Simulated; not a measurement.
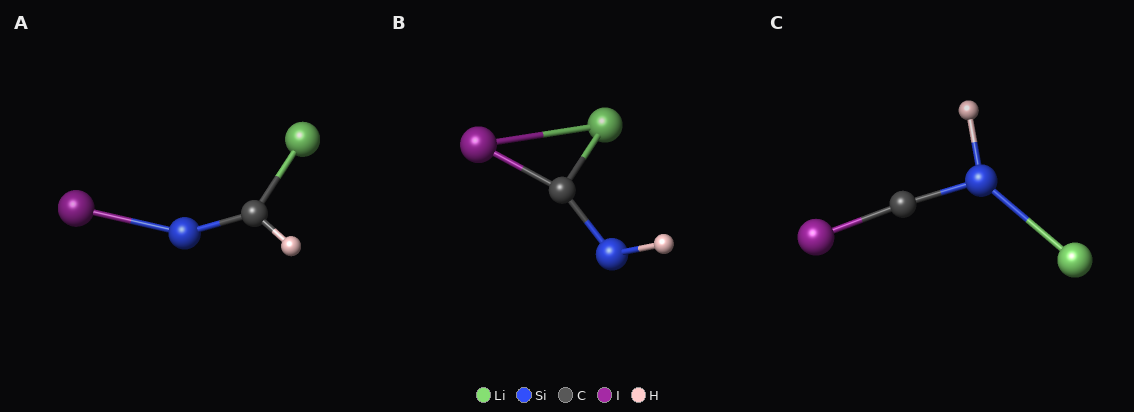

3 stationary structures of one formula. Charge +1, singlet. Geometries: PBE0-D4/def2-TZVP. Electronic energies: RHF-CCSD(T) (frozen core)/def2-TZVPP, without zero-point energy. No frequency run is at hand to confirm each as a minimum.

**Which structure is the most stable?**

A is lowest (C1); B lies 25.6 kcal/mol above it (C1), C lies 35.0 kcal/mol above it (Cs).

Cost: 3 timed runs behind this (CCSD(T)/def2-TZVPP; inputs of 5 atoms) took 54 to 57 s of wall time each, on 2 threads of Arm Neoverse V1. The hosts were shared, so the times are rough. The program was a development build.
